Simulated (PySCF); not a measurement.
**C6H15NSi: density, localisation and related maps**

Input file:

```
{"job": {"kind": "nmr", "xc": "PBE0", "basis": "pcSseg-1"}, "charge": 0, "multiplicity": 1}
N     -2.718642     0.453946     0.415861
C     -2.123510    -0.335446    -0.646084
C     -0.591813    -0.308252    -0.595606
C     -0.079890    -0.932097     0.709187
C      1.432237    -1.142656     0.790386
C      2.240311     0.159580     0.811432
Si     1.813185     1.200328    -0.701903
C     -0.062505     1.114855    -0.824197
H     -2.702458    -0.054134     1.297037
H     -3.695524     0.650500     0.216526
H     -2.455332    -1.396586    -0.656757
H     -2.440982     0.095370    -1.610174
H     -0.242730    -0.953259    -1.425040
H     -0.578830    -1.907492     0.846245
H     -0.398295    -0.296368     1.556056
H      1.751724    -1.764033    -0.066653
H      1.660687    -1.737990     1.690987
H      1.988210     0.741257     1.716222
H      3.321543    -0.047032     0.864698
H      2.440211     0.587615    -1.920612
H      2.311753     2.608106    -0.587403
H     -0.407356     1.495886    -1.800432
H     -0.512209     1.775457    -0.062410
```

Run with:

```sh
OMP_NUM_THREADS=1 python probes_run.py task.json out
```

Geometry: PBE0-D3(BJ)/def2-SVP.

All numbers below come from PySCF, PBE0/pcSseg-1, SCF density, gas phase, non-relativistic.

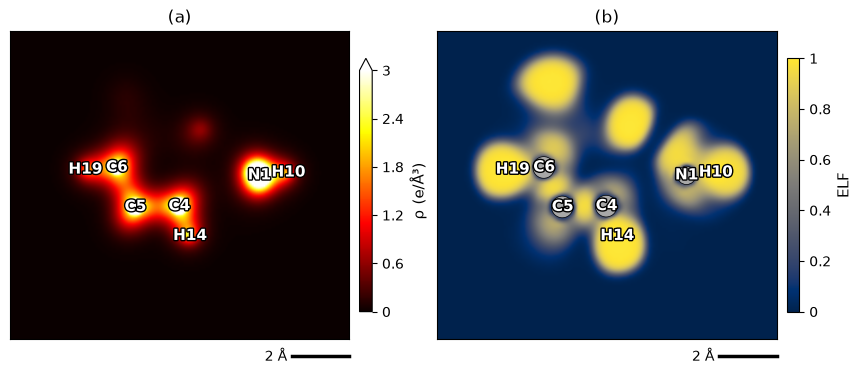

Figure 1. (a) electron density; (b) ELF on the plane of atoms C5, C4 and H14. Grey discs cover the atomic cores in the ELF map.

Q: What does the map show?

A: Atoms in the plane: N, C and H.
C–C (1.53 Å): ρ is about 1.6 e/Å³ halfway; the ELF peaks at about 0.95 between the atoms, as expected for localised, covalent bonding.
N–H (1.02 Å): the density is about 2.8 e/Å³ at the midpoint; the ELF climbs to about 1 towards the hydrogen, as it does in any bond to H; an ordinary covalent bond to hydrogen.
C–H (1.10 Å): ρ at the midpoint is about 1.9 e/Å³; the ELF climbs to about 1 towards the hydrogen; a covalent bond by its length.
The ELF also peaks beside N1, away from the bonds: lone-pair regions.

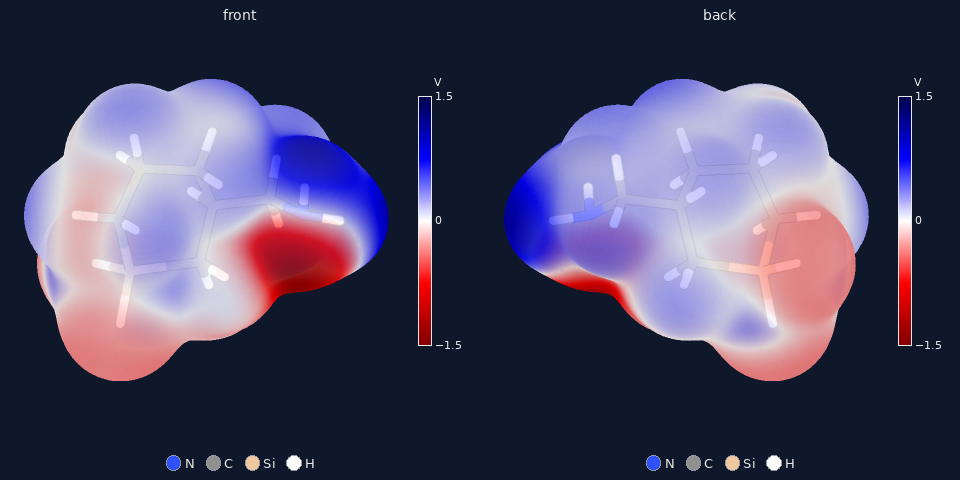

Figure 2. The molecular electrostatic potential painted on the density surface at 0.001 e/bohr³, seen from the front and from behind; red is negative and blue positive.

Q: Describe the electrostatic potential map.

A: The most negative region (about −1.3 V) lies over N1, the most positive (about +1.1 V) over H9 and H10. N1 is a likely acceptor of a hydrogen bond.

Time and hardware: the PBE0/pcSseg-1 NMR shielding run behind this (23 atoms in its input) needed 90 s (wall time) on one thread of Arm Neoverse N1, with a peak memory of 1 GiB. The host was shared, so the time is rough.
